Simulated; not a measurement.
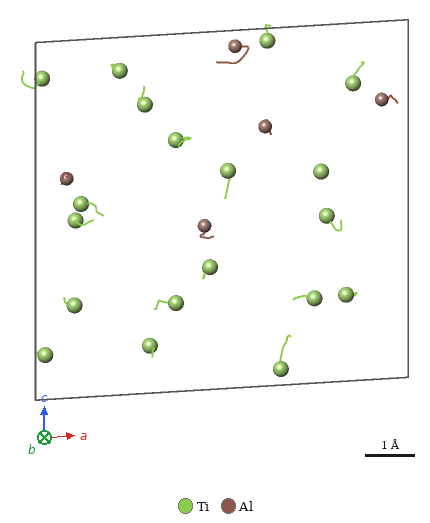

Molecular dynamics of an amorphous cell of composition Ti$_{19}$Al$_{5}$ (24 atoms in the cell), 72 fs long. Lines trace each atom's path, in the colour of its element; spheres stand at the starting positions. Seen along the b axis in the simulation cell.

These are results of an electronic-structure code, DFT PBE, scalar-relativistic, plane waves, PAW, not measurements. Run with plane-wave cutoff 320 eV; k-point mesh 1 × 1 × 1; Fermi-Dirac smearing 0.216 eV; volume 1.05 times that of the reference cell; set temperature 2510 K; time step 3 fs.

The input:
```yaml
crystal:
  lattice:
    - [7.766553, -0.128644, 0.232017]
    - [-0.128644, 7.669709, 0.030364]
    - [0.232017, 0.030364, 7.436665]
  atoms:
    - { symbol: Ti, position: [0.8334236734, 0.3432222196, 0.2415766584] }
    - { symbol: Ti, position: [0.4683278273, 0.1733575374, 0.3420249062] }
    - { symbol: Ti, position: [0.8522749388, 0.9127739068, 0.8315886975] }
    - { symbol: Ti, position: [0.3764138275, 0.2499798872, 0.7033893449] }
    - { symbol: Ti, position: [0.0262361065, 0.6846642673, 0.1244648719] }
    - { symbol: Ti, position: [0.1047411749, 0.0834993569, 0.2582872818] }
    - { symbol: Ti, position: [0.6221745009, 0.2176591064, 0.9653800917] }
    - { symbol: Ti, position: [0.3068723505, 0.4141729391, 0.1327482397] }
    - { symbol: Ti, position: [0.0177019922, 0.2902238971, 0.8979749448] }
    - { symbol: Ti, position: [0.7816746073, 0.6446684719, 0.4657141527] }
    - { symbol: Ti, position: [0.1221355946, 0.8022061426, 0.5407772387] }
    - { symbol: Ti, position: [0.5166449889, 0.8836084971, 0.608504164] }
    - { symbol: Ti, position: [0.2262042236, 0.9630825222, 0.9066445501] }
    - { symbol: Ti, position: [0.3769395301, 0.7907039008, 0.247389843] }
    - { symbol: Ti, position: [0.7485828991, 0.9484992518, 0.2369998253] }
    - { symbol: Ti, position: [0.1074839218, 0.4252146514, 0.4956439678] }
    - { symbol: Ti, position: [0.7665754028, 0.2077832487, 0.5902559898] }
    - { symbol: Ti, position: [0.2935578767, 0.6028638672, 0.8075231138] }
    - { symbol: Ti, position: [0.6584111084, 0.6038519911, 0.0450842551] }
    - { symbol: Al, position: [0.4535789695, 0.5147041105, 0.4587470694] }
    - { symbol: Al, position: [0.9291086601, 0.5870167549, 0.7814543705] }
    - { symbol: Al, position: [0.0836618946, 0.1056156273, 0.6142616834] }
    - { symbol: Al, position: [0.6162441482, 0.495315244, 0.7258632058] }
    - { symbol: Al, position: [0.5355830286, 0.8931168521, 0.9555634995] }
  symmetry: { detect: false }
basis:
  ecutwfc: 320
  xc_grid: 1
kpoints:
  mp_grid: { grid: [1, 1, 1], shift: [0.25, 0.25, 0.25] }
hamiltonian:
  xc: pbe
scf:
  occupations: { method: fermi_dirac, width: 0.2163 }
  lower_state_search: "off"
  convergence: { dr2_threshold: 1.0e-05 }
output:
  forces: true
  stress: true
md:
  timestep: 3.0
  n_steps: 24
  ensemble: nvt_langevin
  friction: 0.03
  temperature: 2510.0
  initial_velocities: maxwell_boltzmann
  seed: 3858
```

Run as
```bash
dft run input.yaml --threads 2 --pin off --max-ram 5120MiB --backend cpu --events-out ev --progress --plain --runs-dir out
```

**What do the traces tell about the motion?**

Root-mean-square distances from the starting positions over the second half, with the common drift of all atoms taken out: Ti 0.40 Å, Al 0.33 Å. The run lasts only 72 fs, too short to tell vibration from diffusion.

Limits of the set-up: the k-point mesh may be coarse for a cell with partly filled bands; the cutoff lies below the recommended one; the periodic images lie only 7.4 Å apart, so the values are limited by the cell's size.

The run took 3.3 min on 2 threads of Intel(R) Xeon(R) Processor @ 2.50GHz (Skylake/Cascade Lake), with other jobs on the host, peak memory 0.6 GiB.
